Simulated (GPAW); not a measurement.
# Property calculation, with input and output: SnNH$_{2}$Cl

SnNH$_{2}$Cl, computed with RPBE/real-space grid, scalar-relativistic datasets (GPAW 26.7.0).

The geometry comes from this level: GFN2-xTB.

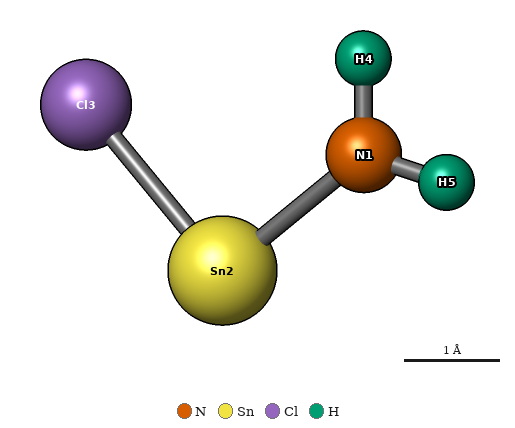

The structure as given in the input (ball-and-stick view, seen at an oblique angle; atoms are numbered from 1 in the order of the input). Sticks mark near contacts. Bond lengths as drawn: Cl–Sn 2.37 Å, H–N 1.01 Å and N–Sn 2.05 Å.

## The input (sp.py)
```python
import numpy as np
from ase import Atoms
from ase.units import Debye
from gpaw import GPAW

# Structure
molecule = Atoms('NSnClHH',
    positions=[[ -0.545090,   0.454480,  -0.345200],
               [ -0.270670,  -0.949170,   1.125710],
               [  2.055010,  -1.236500,   0.771260],
               [  0.173050,   0.821520,  -0.955650],
               [ -1.412300,   0.909670,  -0.596130]])
molecule.center(vacuum=4.5)

# GPAW settings
calc = GPAW(mode='fd', h=0.2, xc='RPBE', maxiter=100, txt='-')
molecule.calc = calc

energy = molecule.get_potential_energy()
print(f'Energy = {energy:.5f} eV')
forces = molecule.get_forces()
print('Forces (eV/Ang)')
for symbol, f in zip(molecule.symbols, forces):
    print(f'{symbol:2} {f[0]:9.4f} {f[1]:9.4f} {f[2]:9.4f}')
dipole = molecule.get_dipole_moment() / Debye
print(f'Dipole                  {np.linalg.norm(dipole):.3f} D')
homo, lumo = calc.get_homo_lumo()
print(f'HOMO = {homo:.3f} eV')
print(f'LUMO: {lumo:.3f} eV')
print(f'Gap = {lumo - homo:.3f} eV')
```

Command:
```bash
python sp.py
```

## What the program printed
```
__  _  _
 | _ |_)|_||  |
 |__||  | ||/\| - 26.7.0

units:  Angstrom and eV
cores:  1
OpenMP: False

Versions:
  Python: 3.12.14
  ASE:    3.29.0
  Numpy:  2.5.5
  Scipy:  1.18.1
  Libxc:  7.0.0

        _gpaw.cpython-312-aarch64-linux-gnu.so

Input parameters:
  mode=FD(),
  h=0.2,
  maxiter=100,
  xc=XC(name='RPBE')

Diagonalizing LCAO Hamiltonian
Converting LCAO to fd mode
        .------------------------------.
       /|                              |
      / |                              |
     /  |                              |
    /   |                              |
   /    |                              |
  /     |                              |
 *      |                              |
 |      |                              |
 |      |                              |
 |      |         Sn    Cl             |
 |      |       H N H                  |
 |      |                              |
 |      |                              |
 |      .------------------------------.
 |     /                              /
 |    /                              /
 |   /                              /
 |  /                              /
 | /                              /
 |/                              /
 *------------------------------*

Atoms  # Å, Bohr magnetons
|   | symbol |        x |        y |        z |    initial magnetic moments |
|---|--------|----------|----------|----------|-----------------------------|
| 0 |      N | 5.367210 | 6.190980 | 5.110450 | ( 0.0000,  0.0000,  0.0000) |
| 1 |     Sn | 5.641630 | 4.787330 | 6.581360 | ( 0.0000,  0.0000,  0.0000) |
| 2 |     Cl | 7.967310 | 4.500000 | 6.226910 | ( 0.0000,  0.0000,  0.0000) |
| 3 |      H | 6.085350 | 6.558020 | 4.500000 | ( 0.0000,  0.0000,  0.0000) |
| 4 |      H | 4.500000 | 6.646170 | 4.859520 | ( 0.0000,  0.0000,  0.0000) |

Unit cell  # Å
| periodic |         x |         y |         z |   lengths |    angles |
|----------|-----------|-----------|-----------|-----------|-----------|
|       no | 12.467310 |  0.000000 |  0.000000 | 12.467310 | 90.000000 |
|       no |  0.000000 | 11.146170 |  0.000000 | 11.146170 | 90.000000 |
|       no |  0.000000 |  0.000000 | 11.081360 | 11.081360 | 90.000000 |

Number of symmetries: 1
Symmetry operations  # r_c * U_cc + t_c -> r_c
|   | kind |            matrix            |
|---|------|------------------------------|
| 0 |  E   |  1, 0, 0,  0, 1, 0,  0, 0, 1 |

BZ-sampling:
  Number of BZ points: 1
  Number of IBZ points: 1

  Monkhorst-Pack size: [1, 1, 1]
  Monkhorst-Pack shift: [0, 0, 0]

K-points  # in reciprocal-cell coordinates
|   |                                coordinates |     weight |
|---|--------------------------------------------|------------|
| 0 | (  0.00000000,   0.00000000,   0.00000000) | 1.00000000 |

Uniform wave function grid shape: (np.int64(63), np.int64(55), np.int64(55))
Spin-components: 1 (collinear spins)
Bands:           19
Projectors:      22
Spin-degeneracy: 2
Datatype:        float64

  Storage: CPU
  Wave functions: 28_967_400 bytes (28_967_400 per core)

Parallelization:
  kpt:    1
  domain: 1
  band:   1

Density:
  Valence electrons: 28.0
  Components: 1
  Grid points: [64 56 56]
  Charge: 0.0  # |e|

Potential:
  Grid points: [64 56 56]

species:
  N:
    name:    Nitrogen
    Z:       7.0
    valence: 5
    core:    2
    charge:  0.0  # [|e|]
    file:    N.RPBE.gz
    compensation charges:
      type: gauss
      rc: 0.18  # [Å]
      lmax: 2
    cutoffs:
      filter: 1.11  # [Å]
      core: 0.96  # [Å]
    projectors
    | kind |    occ | energy [eV] | rcut [Å] |
    |------|--------|-------------|----------|
    |   2s |  2.000 |     -18.658 |    0.603 |
    |   2p |  3.000 |      -7.050 |    0.529 |
    |    s |        |       8.553 |    0.603 |
    |    p |        |      20.161 |    0.529 |
    |    d |        |       0.000 |    0.577 |

    Using partial waves for N as LCAO basis

  Sn:
    name:    Tin
    Z:       50.0
    valence: 14
    core:    36
    charge:  0.0  # [|e|]
    file:    Sn.RPBE.gz
    compensation charges:
      type: gauss
      rc: 0.38  # [Å]
      lmax: 2
    cutoffs:
      filter: 2.23  # [Å]
      core: 2.35  # [Å]
    projectors
    | kind |    occ | energy [eV] | rcut [Å] |
    |------|--------|-------------|----------|
    |   5s |  2.000 |     -10.465 |    1.201 |
    |   5p |  2.000 |      -3.644 |    1.270 |
    |   4d | 10.000 |     -25.852 |    1.185 |
    |    s |        |      16.747 |    1.201 |
    |    p |        |      23.567 |    1.270 |
    |    d |        |       1.359 |    1.185 |

    Using partial waves for Sn as LCAO basis

  Cl:
    name:    Chlorine
    Z:       17.0
    valence: 7
    core:    10
    charge:  0.0  # [|e|]
    file:    Cl.RPBE.gz
    compensation charges:
      type: gauss
      rc: 0.25  # [Å]
      lmax: 2
    cutoffs:
      filter: 1.40  # [Å]
      core: 1.49  # [Å]
    projectors
    | kind |    occ | energy [eV] | rcut [Å] |
    |------|--------|-------------|----------|
    |   3s |  2.000 |     -20.687 |    0.794 |
    |   3p |  5.000 |      -8.572 |    0.794 |
    |    s |        |       6.524 |    0.794 |
    |    p |        |      18.639 |    0.794 |
    |    d |        |       0.000 |    0.794 |

    Using partial waves for Cl as LCAO basis

  H:
    name:    Hydrogen
    Z:       1.0
    valence: 1
    core:    0
    charge:  0.0  # [|e|]
    file:    H.RPBE.gz
    compensation charges:
      type: gauss
      rc: 0.15  # [Å]
      lmax: 2
    cutoffs:
      filter: 0.85  # [Å]
      core: 0.53  # [Å]
    projectors
    | kind |    occ | energy [eV] | rcut [Å] |
    |------|--------|-------------|----------|
    |   1s |  1.000 |      -6.572 |    0.476 |
    |    s |        |      20.639 |    0.476 |
    |    p |        |       0.000 |    0.476 |

    Using partial waves for H as LCAO basis

Reference energy: -182087.522155  # eV

eigensolver:
  PPCG
  Converge bands: occupied
  niter=2

density mixing:
  MSR1-Mixer
  Pratt-step length: 0.05
  Maximum mixing coefficient: 0.75
  Old densities: 10
  SVD Regularization: 0.005
  Good broyden scale: 1.0
  Trust region scale: 1.0
  Backstep threshold: 4.0
  History deletion threshold: 6.0
  Fourier metric: weight=20.0, sigma=0.015

occupation numbers:
  # Zero width

FastPoissonSolver using
    Stencil: 6*3+1=19 point O(h^6) finite-difference Laplacian
    FFT axes: []
    FST axes: [np.int64(1), np.int64(2), np.int64(0)]

xc functional:
  name: RPBE with 2 nearest neighbor stencil
interpolation: tri-quintic # 5. degree polynomial

Initialization done in: 1.310 s

convergence criteria:
- Maximum [total energy] change in last 3 cyles: 0.0005 eV / valence electron
- Maximum integral of absolute [dens]ity change: 0.0001 electrons / valence electron
- Maximum integral of absolute [eigenst]ate change: 4e-08 eV^2 / valence electron
maximum number of iterations: 100

SCF iterations
|iter     |     time |      energy | eigst |  dens |
|---------|----------|-------------|-------|-------|
|iter:   1| 00:00:02 |  -25.313508 | +0.73 |       |
|iter:   2| 00:00:03 |  -24.436596 | -0.39 | -0.89 |
|iter:   3| 00:00:04 |  -21.978351 | +0.05 | -0.93 |
|iter:   4| 00:00:05 |  -21.870242 | -0.17 | -1.41 |
|iter:   5| 00:00:06 |  -21.833849 | -1.22 | -1.62 |
|iter:   6| 00:00:07 |  -21.832413 | -2.04 | -2.19 |
|iter:   7| 00:00:08 |  -21.832005c| -3.00 | -2.74 |
|iter:   8| 00:00:09 |  -21.832062c| -3.83 | -3.10 |
|iter:   9| 00:00:10 |  -21.832066c| -4.51 | -3.58 |
|iter:  10| 00:00:11 |  -21.832067c| -5.22 | -4.19c|
|iter:  11| 00:00:12 |  -21.832067c| -5.82 | -4.70c|
|iter:  12| 00:00:13 |  -21.832067c| -6.38 | -5.14c|
|iter:  13| 00:00:14 |  -21.832067c| -6.85 | -5.54c|
|iter:  14| 00:00:15 |  -21.832067c| -7.36 | -5.83c|
|iter:  15| 00:00:16 |  -21.832067c| -7.71c| -6.18c|

Converged in 15 steps
SCF loop duration: 14.822 s (0.988 s/step)
Energy contributions relative to reference atoms: (reference = -182087.522155)

Energy contributions:
  Kinetic:          27.536729
  Coulomb:         -30.360406
  Zero:              0.708935
  External:          0.000000
  Xc:              -19.717326
  Entropy:           0.000000
  Spinorbit:         0.000000
  ----------------------------
  Free energy:     -21.832067
  Extrapolated:    -21.832067

dipole moment: (-0.591842, 0.162826, -0.005630)  # |e|*Ang

Fermi level: -4.508
Eigenvalues  # (at kpt = [0.000, 0.000, 0.000])
| band index |      eig [eV] | occ [0-2] |
|------------|---------------|-----------|
|          0 |       -26.070 |     2.000 |
|        ... |               |           |
|          6 |       -19.460 |     2.000 |
|          7 |       -11.947 |     2.000 |
|          8 |       -11.640 |     2.000 |
|          9 |        -8.815 |     2.000 |
|         10 |        -7.508 |     2.000 |
|         11 |        -7.359 |     2.000 |
|         12 |        -6.462 |     2.000 |
|         13 |        -6.220 |     2.000 |
|         14 |        -2.795 |     0.000 |
|         15 |        -1.239 |     0.000 |
|         16 |        -0.806 |     0.000 |
|         17 |         0.165 |     0.000 |
|         18 |         0.654 |     0.000 |

Gap: 3.425 eV
Transition (v -> c):
  (s=0, k=0, n=13, [0.00, 0.00, 0.00]) -> (s=0, k=0, n=14, [0.00, 0.00, 0.00])
No difference between direct/indirect transitions
vacuum-level: 0.000  # V
Energy = -21.83207 eV

Forces  # eV/Ang
|        x |        y |        z |
|----------|----------|----------|
|  0.10060 | -0.12692 |  0.20724 |  # N    0
| -0.74798 |  0.14984 |  0.06287 |  # Sn   1
|  0.64101 | -0.06235 | -0.13172 |  # Cl   2
|  0.47727 | -0.02336 | -0.10632 |  # H    3
| -0.46636 | -0.01136 |  0.14251 |  # H    4

Force computation time: 0.066  # s
Forces (eV/Ang)
N     0.1006   -0.1269    0.2072
Sn   -0.7480    0.1498    0.0629
Cl    0.6410   -0.0623   -0.1317
H     0.4773   -0.0234   -0.1063
H    -0.4664   -0.0114    0.1425
Dipole                  2.948 D
HOMO = -6.220 eV
LUMO: -2.795 eV
Gap = 3.425 eV
```

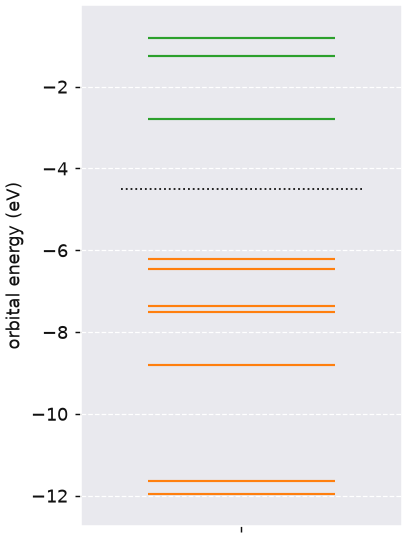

Orbital energies near the frontier; the dotted line parts filled from empty levels, and levels within 0.02 eV of each other stand side by side. Highest filled −6.22 eV, lowest empty −2.80 eV, 3.42 eV apart.

## Results in brief

| quantity | value |
| --- | --- |
| outcome | converged |
| energy relative to the program's reference atoms | −21.8321 eV |
| largest force | 0.765 eV/Å |
| HOMO | −6.22 eV |
| LUMO | −2.80 eV |
| dipole moment | 2.95 D |
| hardware | 1 thread of Arm Neoverse V2, 24 GiB of memory available, shared host |
| wall time | 17 s |
| peak memory | 0.59 GiB |
